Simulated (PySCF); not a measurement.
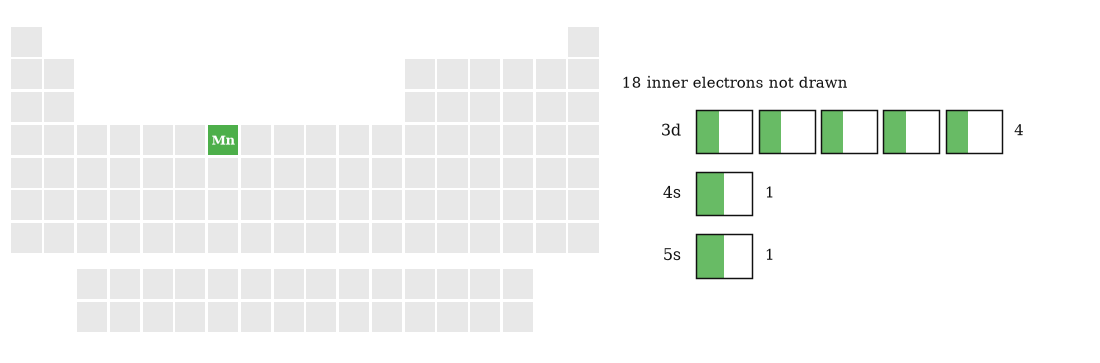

Left, the place of manganese in the periodic table; right, the outer shells of the nominal configuration: a box for each of the 2l + 1 orbitals, shaded by the share of the shell that is filled, with the electron count at the right.

# Run report: Mn⁺, atomic calculation

Mn⁺, configuration 1s2 2s2 2p6 3s2 3p6 3d4 4s1 5s1, multiplicity 7. Computed at this level: unrestricted PW91, x2c-TZVPPall plus 1 even-tempered diffuse shell per l, spin-free X2C-1e, Gaussian nucleus (PySCF).

## Input file
```python
from pyscf import gto, scf, dft, mp, cc
import basis_set_exchange as bse
mol = gto.M(atom="Mn 0 0 0", charge=1, spin=6, symmetry="D2h",
            basis=gto.basis.parse(bse.get_basis("x2c-TZVPPall", elements=["Mn"], fmt="nwchem", augment_diffuse=1)),
            nucmod="G")
mf = dft.UKS(mol, xc="PW91,PW91").sfx2c1e()
mf.irrep_nelec = {'Ag': (6, 3), 'B1g': (1, 0), 'B2g': (1, 0), 'B3g': (1, 0), 'B1u': (2, 2), 'B2u': (2, 2), 'B3u': (2, 2)}
mf.kernel()
```

The script is an equivalent of what the driver set up; the driver started from orbitals of its own, so the log can be shorter than this script's would be, and it computed the properties (radii, ⟨L²⟩, response) afterwards. It held the occupations shell by shell, which the script's counts by irreducible representation don't always enforce.

Hardware: 1 CPU thread, shared host.

## The program's output (extracts)
```
damping factor = 0
level_shift factor = 0
DIIS = <class 'pyscf.scf.diis.CDIIS'>
diis_start_cycle = 1
diis_space = 10
diis_damp = 0
SCF conv_tol = 1e-09
SCF conv_tol_grad = None
number electrons alpha = 15  beta = 9
XC functionals = PW91,PW91
    J. P. Perdew. In P. Ziesche and H. Eschrig, editors, Proceedings of the 75. WE-Heraeus-Seminar and 21st Annual International Symposium on Electronic Structure of Solids, 11. Berlin, 1991. Akademie Verlag.
    J. P. Perdew, J. A. Chevary, S. H. Vosko, K. A. Jackson, M. R. Pederson, D. J. Singh, and C. Fiolhais.,  Phys. Rev. B 46, 6671 (1992)
    J. P. Perdew, J. A. Chevary, S. H. Vosko, K. A. Jackson, M. R. Pederson, D. J. Singh, and C. Fiolhais.,  Phys. Rev. B 48, 4978 (1993)
    J. P. Perdew. In P. Ziesche and H. Eschrig, editors, Proceedings of the 75. WE-Heraeus-Seminar and 21st Annual International Symposium on Electronic Structure of Solids, 11. Berlin, 1991. Akademie Verlag.
    J. P. Perdew, J. A. Chevary, S. H. Vosko, K. A. Jackson, M. R. Pederson, D. J. Singh, and C. Fiolhais.,  Phys. Rev. B 46, 6671 (1992)
    J. P. Perdew, J. A. Chevary, S. H. Vosko, K. A. Jackson, M. R. Pederson, D. J. Singh, and C. Fiolhais.,  Phys. Rev. B 48, 4978 (1993)
cycle= 1 E= -1157.7267912869  delta_E= -0.0114  |g|= 0.0341  |ddm|= 1.22
cycle= 2 E= -1157.72686312269  delta_E= -7.18e-05  |g|= 0.028  |ddm|= 0.104
cycle= 3 E= -1157.72702598071  delta_E= -0.000163  |g|= 0.00326  |ddm|= 0.0351
cycle= 4 E= -1157.72704423912  delta_E= -1.83e-05  |g|= 0.000815  |ddm|= 0.0336
cycle= 5 E= -1157.72706617282  delta_E= -2.19e-05  |g|= 0.000859  |ddm|= 0.0425
cycle= 6 E= -1157.72695471594  delta_E= 0.000111  |g|= 0.00169  |ddm|= 0.556
cycle= 7 E= -1157.72696199226  delta_E= -7.28e-06  |g|= 0.00149  |ddm|= 0.0356
cycle= 8 E= -1157.72694717265  delta_E= 1.48e-05  |g|= 0.000524  |ddm|= 0.145
cycle= 9 E= -1157.72694649164  delta_E= 6.81e-07  |g|= 0.000268  |ddm|= 0.0371
cycle= 10 E= -1157.72694635822  delta_E= 1.33e-07  |g|= 9.5e-05  |ddm|= 0.0319
cycle= 11 E= -1157.72694629815  delta_E= 6.01e-08  |g|= 1.78e-05  |ddm|= 0.0129
cycle= 12 E= -1157.72694629773  delta_E= 4.13e-10  |g|= 7.59e-06  |ddm|= 0.00213
converged SCF energy = -1157.72694629773  <S^2> = 12.000266  2S+1 = 7.0000761
```

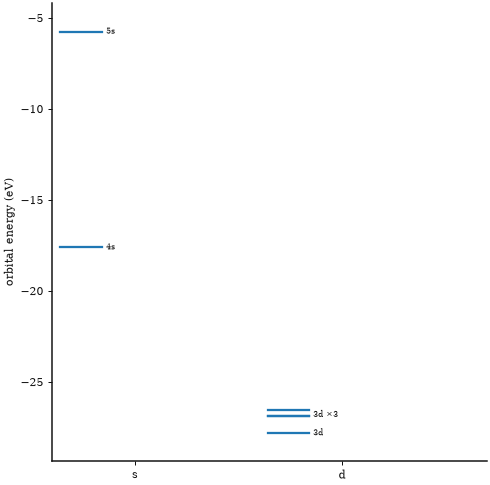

Orbital energies of the mean field, from the top down to −27.8 eV, by angular momentum, α spin at the left of each column and β at the right; ×n counts the orbitals under one label. Empty levels that the record names by l alone aren't drawn. The highest filled orbital is 5s α at −5.76 eV, the lowest empty one d α at −26.8 eV.

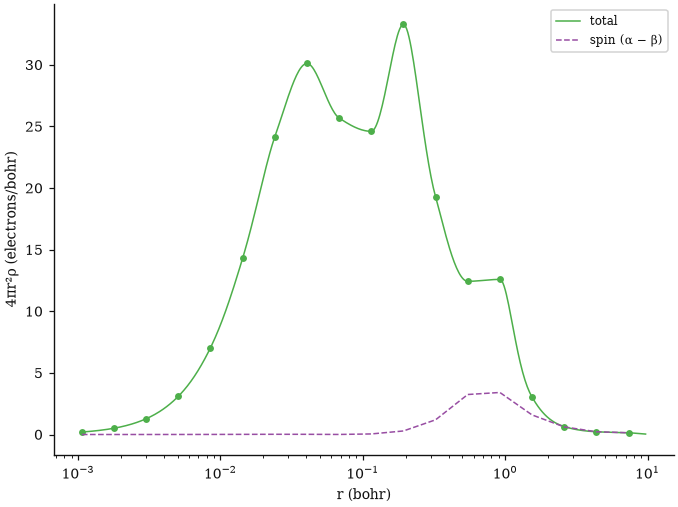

Spherically averaged radial density 4πr²ρ of the mean field and its spin part; markers are the stored points, which are sparse, and the line is a monotone interpolation between them. The largest stored value is 33.3 electrons/bohr at r = 0.19 bohr. Root-mean-square radii of the shells: 2s 0.303, 3s 0.907, 3p 0.967, 3d 1.20, 4s 2.74, 5s 6.28 bohr.

## Key numbers

| quantity | value |
| --- | --- |
| outcome | converged |
| total energy | −1157.7269 hartree |
| ⟨S²⟩ | 12.000 |
| ⟨L²⟩ | 6.07 |
| SCF iterations | 12 |
| CPU time | 3.4 s (integrals apart) |

## Notes

The driver held the occupations shell by shell, and empty d and p levels lie below the filled 5s. The script shown fixes the counts by irreducible representation only, so by itself it can fall to another configuration. This is not the ground configuration of the species.
